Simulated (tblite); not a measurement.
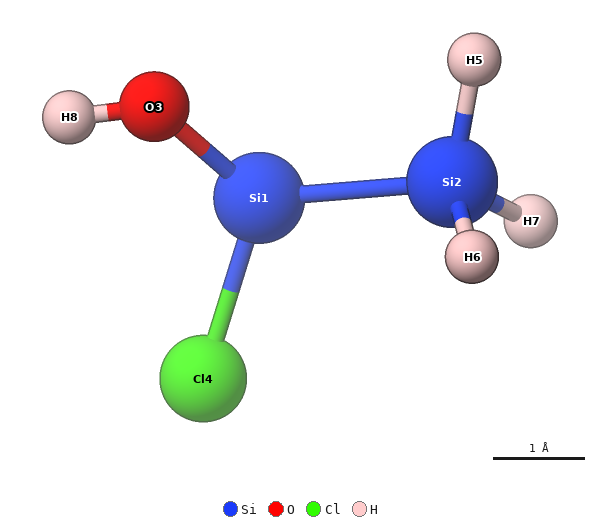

**Figure 1.** The structure as given in the input (ball-and-stick view, seen at a tilt; atoms are numbered from 1 in the order of the input). Bond lengths as drawn: Cl–Si 2.15 Å, H–O 0.95 Å, H–Si 1.41 to 1.42 Å, O–Si 1.75 Å and Si–Si 2.24 Å.

# Geometry relaxation of Si$_{2}$H$_{4}$ClO

The run: geometry relaxation of Si$_{2}$H$_{4}$ClO, multiplicity 2, SMILES O[Si]([SiH3])Cl. Method and program: GFN2-xTB geometry optimisation, gas phase (tblite 0.8.0).

Output:
```
step      E/eV     max force
  0    -384.51924    2.491
  1    -384.69083    1.430
  2    -384.81824    1.471
  3    -384.85991    1.156
  4    -384.94204    0.762
  5    -384.97036    0.643
  6    -385.00268    0.455
  7    -385.01546    0.380
  8    -385.02014    0.236
  9    -385.02258    0.160
 10    -385.02637    0.253
 11    -385.02980    0.251
 12    -385.03355    0.261
 13    -385.03667    0.219
 14    -385.03935    0.188
 15    -385.04147    0.143
 16    -385.04289    0.102
 17    -385.04388    0.095
 18    -385.04495    0.116
 19    -385.04645    0.160
 20    -385.04869    0.212
 21    -385.05133    0.220
 22    -385.05344    0.156
 23    -385.05461    0.095
 24    -385.05529    0.094
 25    -385.05617    0.130
 26    -385.05715    0.118
 27    -385.05774    0.117
 28    -385.05795    0.042
 29    -385.05812    0.035
 30    -385.05834    0.042
 31    -385.05859    0.047
 32    -385.05887    0.037
 33    -385.05912    0.058
 34    -385.05932    0.079
 35    -385.05951    0.075
 36    -385.05972    0.039
 37    -385.05982    0.019
 38    -385.05987    0.026
 39    -385.05996    0.044
 40    -385.06012    0.050
 41    -385.06034    0.043
 42    -385.06048    0.034
 43    -385.06057    0.031
 44    -385.06064    0.030
 45    -385.06069    0.029
 46    -385.06077    0.063
 47    -385.06095    0.075
 48    -385.06123    0.083
 49    -385.06143    0.065
 50    -385.06169    0.060
 51    -385.06186    0.036
 52    -385.06139    0.224
 53    -385.06193    0.028
 54    -385.06197    0.022
 55    -385.06198    0.085
 56    -385.06205    0.017
 57    -385.06208    0.015
 58    -385.06213    0.020
 59    -385.06217    0.014
 60    -385.06224    0.047
 61    -385.06228    0.057
 62    -385.06241    0.046
 63    -385.06244    0.023
 64    -385.06247    0.018
 65    -385.06249    0.017
 66    -385.06256    0.023
 67    -385.06260    0.032
 68    -385.06266    0.031
 69    -385.06268    0.016
 70    -385.06269    0.010
 71    -385.06270    0.017
 72    -385.06273    0.038
 73    -385.06279    0.061
 74    -385.06290    0.074
 75    -385.06302    0.067
 76    -385.06314    0.070
 77    -385.06330    0.021
 78    -385.06333    0.023
 79    -385.06335    0.014
 80    -385.06337    0.012
 81    -385.06341    0.014
 82    -385.06345    0.020
 83    -385.06351    0.025
 84    -385.06359    0.027
 85    -385.06369    0.025
 86    -385.06382    0.029
 87    -385.06393    0.033
 88    -385.06407    0.034
 89    -385.06416    0.027
 90    -385.06422    0.028
 91    -385.06425    0.022
 92    -385.06429    0.025
 93    -385.06434    0.020
 94    -385.06437    0.016
 95    -385.06439    0.007
```

Trajectory as extended XYZ (Å, eV, eV/Å), 13 of the 25 frames kept, from step=0 to step=95:
```
8
Properties=species:S:1:pos:R:3:forces:R:3 step=0 energy=-384.51924
Si    0.4466   -0.0071   -0.7097    2.4530   0.3130   0.3030
Si   -1.4569   -1.1820   -0.7372    0.1750   0.3560   0.4180
O     1.6010   -0.4243    0.5313   -1.8800   0.4320  -1.2850
Cl    0.2163    2.0773   -1.1686    0.1570  -0.6730   0.5260
H    -1.1564   -2.5141   -0.3687    0.1600  -1.0020   0.2150
H    -2.3764   -0.6266    0.1891   -0.9540   0.2330   0.6840
H    -2.0409   -1.1276   -2.0309   -0.3010   0.0260  -0.8630
H     2.3325    0.1112    0.8020    0.1900   0.3160   0.0010
8
Properties=species:S:1:pos:R:3:forces:R:3 step=8 energy=-385.02014
Si    0.6141   -0.0619   -0.8918   -0.1190   0.0490   0.0230
Si   -1.4226   -1.1400   -0.6825    0.1290   0.0660   0.0070
O     1.4637   -0.2933    0.4861    0.0160  -0.0540   0.0260
Cl    0.2758    1.9923   -1.0331    0.1150  -0.0580   0.0280
H    -1.1635   -2.5395   -0.3594    0.0260  -0.0450   0.0810
H    -2.4659   -0.6498    0.2297    0.0490  -0.0420   0.0160
H    -2.0133   -1.1178   -2.0206   -0.0130   0.0490  -0.0630
H     2.2775    0.1167    0.7789   -0.2020   0.0350  -0.1170
8
Properties=species:S:1:pos:R:3:forces:R:3 step=16 energy=-385.04289
Si    0.6009   -0.0610   -0.9133   -0.0820  -0.0470  -0.0020
Si   -1.4135   -1.1527   -0.6859    0.0450   0.0650   0.0310
O     1.4203   -0.3358    0.4773    0.0650   0.0390  -0.0690
Cl    0.3573    1.9990   -1.0035    0.0600   0.0290   0.0000
H    -1.1460   -2.5413   -0.3211    0.0200  -0.0320  -0.0270
H    -2.4435   -0.6761    0.2453   -0.0080   0.0030   0.0170
H    -2.0017   -1.0909   -2.0250   -0.0410  -0.0450  -0.0210
H     2.1920    0.1656    0.7335   -0.0580  -0.0110   0.0720
8
Properties=species:S:1:pos:R:3:forces:R:3 step=24 energy=-385.05529
Si    0.5748   -0.0479   -0.9429    0.0470  -0.0590   0.0010
Si   -1.4269   -1.1556   -0.6793    0.0610   0.0710   0.0050
O     1.4371   -0.3641    0.4091    0.0430  -0.0210   0.0320
Cl    0.4684    2.0211   -0.9919   -0.0240   0.0580  -0.0170
H    -1.1184   -2.5425   -0.3334    0.0020   0.0080   0.0030
H    -2.4429   -0.6912    0.2754   -0.0090  -0.0300  -0.0150
H    -2.0289   -1.1229   -2.0142   -0.0600  -0.0120   0.0050
H     2.1024    0.2099    0.7845   -0.0590  -0.0150  -0.0140
8
Properties=species:S:1:pos:R:3:forces:R:3 step=32 energy=-385.05887
Si    0.5912   -0.0533   -0.9535    0.0130  -0.0030   0.0140
Si   -1.4191   -1.1420   -0.6839   -0.0330  -0.0170   0.0010
O     1.4509   -0.3787    0.3983    0.0140   0.0080  -0.0080
Cl    0.4766    2.0218   -0.9962   -0.0030  -0.0090  -0.0070
H    -1.1067   -2.5284   -0.3357    0.0190   0.0060  -0.0030
H    -2.4436   -0.7031    0.2753    0.0190   0.0080   0.0010
H    -2.0580   -1.1284   -2.0031    0.0020   0.0150   0.0020
H     2.0743    0.2188    0.8063   -0.0310  -0.0080   0.0000
8
Properties=species:S:1:pos:R:3:forces:R:3 step=40 energy=-385.06012
Si    0.5943   -0.0629   -0.9663    0.0350   0.0080   0.0010
Si   -1.4218   -1.1381   -0.6873   -0.0240  -0.0110   0.0140
O     1.4710   -0.3930    0.3719   -0.0240  -0.0380  -0.0210
Cl    0.4973    2.0119   -1.0033   -0.0130   0.0060  -0.0090
H    -1.0775   -2.5180   -0.3417   -0.0200  -0.0010  -0.0100
H    -2.4325   -0.7045    0.2894    0.0190  -0.0040  -0.0030
H    -2.0827   -1.1216   -1.9955    0.0170   0.0070   0.0110
H     2.0176    0.2329    0.8403    0.0120   0.0330   0.0170
8
Properties=species:S:1:pos:R:3:forces:R:3 step=48 energy=-385.06123
Si    0.6058   -0.0743   -0.9716    0.0180   0.0010   0.0060
Si   -1.4144   -1.1406   -0.6855   -0.0200  -0.0110   0.0050
O     1.4815   -0.3950    0.3683    0.0500   0.0510   0.0430
Cl    0.4721    1.9989   -1.0181    0.0060   0.0010   0.0000
H    -1.0968   -2.5297   -0.3533   -0.0060   0.0010  -0.0120
H    -2.4088   -0.6976    0.3031    0.0080  -0.0030  -0.0100
H    -2.0731   -1.0975   -1.9935   -0.0090  -0.0010   0.0100
H     1.9995    0.2426    0.8580   -0.0460  -0.0390  -0.0420
8
Properties=species:S:1:pos:R:3:forces:R:3 step=56 energy=-385.06205
Si    0.6224   -0.0911   -0.9819    0.0000  -0.0060   0.0050
Si   -1.4085   -1.1411   -0.6876    0.0000  -0.0040   0.0000
O     1.5197   -0.3969    0.3456    0.0010  -0.0020   0.0010
Cl    0.4749    1.9816   -1.0396    0.0040  -0.0060   0.0010
H    -1.1042   -2.5380   -0.3777    0.0010  -0.0050  -0.0090
H    -2.3738   -0.6961    0.3274   -0.0070   0.0010  -0.0030
H    -2.0931   -1.0751   -1.9805   -0.0050   0.0050   0.0050
H     1.9283    0.2634    0.9017    0.0060   0.0150  -0.0020
8
Properties=species:S:1:pos:R:3:forces:R:3 step=64 energy=-385.06247
Si    0.6271   -0.1022   -0.9741   -0.0020  -0.0040   0.0020
Si   -1.4080   -1.1471   -0.6867   -0.0050   0.0090  -0.0010
O     1.5276   -0.3903    0.3555   -0.0030  -0.0020   0.0010
Cl    0.4711    1.9702   -1.0422    0.0020  -0.0040  -0.0050
H    -1.1173   -2.5505   -0.3918    0.0000   0.0080  -0.0040
H    -2.3735   -0.6966    0.3256    0.0000  -0.0110   0.0140
H    -2.0963   -1.0596   -1.9761    0.0030  -0.0020  -0.0100
H     1.9350    0.2828    0.8971    0.0050   0.0050   0.0030
8
Properties=species:S:1:pos:R:3:forces:R:3 step=72 energy=-385.06273
Si    0.6296   -0.1117   -0.9670   -0.0040   0.0030  -0.0020
Si   -1.4114   -1.1464   -0.6858    0.0030   0.0030   0.0050
O     1.5305   -0.3848    0.3659   -0.0210  -0.0240  -0.0190
Cl    0.4724    1.9603   -1.0503    0.0030   0.0020  -0.0090
H    -1.1255   -2.5531   -0.4055    0.0050  -0.0070  -0.0010
H    -2.3747   -0.7072    0.3340   -0.0010  -0.0040   0.0000
H    -2.0953   -1.0475   -1.9770   -0.0030   0.0060   0.0000
H     1.9402    0.2972    0.8933    0.0170   0.0220   0.0260
8
Properties=species:S:1:pos:R:3:forces:R:3 step=80 energy=-385.06337
Si    0.6363   -0.1277   -0.9595   -0.0020  -0.0010   0.0010
Si   -1.4116   -1.1481   -0.6775    0.0000   0.0020  -0.0010
O     1.5313   -0.3714    0.3825   -0.0080   0.0050   0.0070
Cl    0.4948    1.9413   -1.1053    0.0020   0.0000  -0.0010
H    -1.1285   -2.5652   -0.4481    0.0030  -0.0020  -0.0070
H    -2.3726   -0.7489    0.3617    0.0110   0.0050   0.0020
H    -2.1043   -0.9951   -1.9589   -0.0070  -0.0050   0.0000
H     1.9204    0.3219    0.9125    0.0020  -0.0030  -0.0010
8
Properties=species:S:1:pos:R:3:forces:R:3 step=88 energy=-385.06407
Si    0.6415   -0.1382   -0.9452    0.0020  -0.0320  -0.0120
Si   -1.4102   -1.1534   -0.6779    0.0090  -0.0040  -0.0060
O     1.4901   -0.3499    0.4330   -0.0080   0.0110   0.0050
Cl    0.5211    1.9225   -1.1697    0.0040   0.0180   0.0090
H    -1.1307   -2.5805   -0.5125   -0.0010   0.0050   0.0040
H    -2.3440   -0.7829    0.3951   -0.0010  -0.0010   0.0050
H    -2.1311   -0.9543   -1.9377    0.0060   0.0040   0.0060
H     1.9289    0.3435    0.9223   -0.0100  -0.0030  -0.0110
8
Properties=species:S:1:pos:R:3:forces:R:3 step=95 energy=-385.06439
Si    0.6466   -0.1477   -0.9465    0.0030   0.0050  -0.0030
Si   -1.4068   -1.1573   -0.6785    0.0060   0.0010   0.0020
O     1.4623   -0.3399    0.4545   -0.0010  -0.0060   0.0010
Cl    0.5386    1.9137   -1.1925    0.0000  -0.0010   0.0000
H    -1.1314   -2.5874   -0.5374   -0.0020  -0.0040  -0.0010
H    -2.3244   -0.7993    0.4122   -0.0050   0.0010   0.0040
H    -2.1399   -0.9313   -1.9258   -0.0020   0.0000  -0.0030
H     1.9205    0.3559    0.9213    0.0000   0.0040   0.0000
```

This output came from the following input.

The input:
```
{"job": {"kind": "relax", "xc": "GFN2-xTB", "basis": "xTB"}, "charge": 0, "multiplicity": 2}
Si     0.446551    -0.007134    -0.709664
Si    -1.456857    -1.181957    -0.737209
O      1.600957    -0.424289     0.531333
Cl     0.216254     2.077313    -1.168578
H     -1.156439    -2.514127    -0.368687
H     -2.376363    -0.626612     0.189117
H     -2.040923    -1.127643    -2.030899
H      2.332497     0.111208     0.801991
```

The first line tells a small driver script what to run in tblite; the rest is the geometry in Å.

Run as:
```bash
OMP_NUM_THREADS=1 python <driver script> task.json out
```

Summary:

| quantity | value |
| --- | --- |
| outcome | converged |
| total energy | −385.0644 eV |
| hardware | 1 CPU thread, shared host |
| wall time | 1.8 s |
| peak memory | 0.18 GiB |

Hardware used: one thread of Arm Neoverse V1. The machine was shared with other jobs.
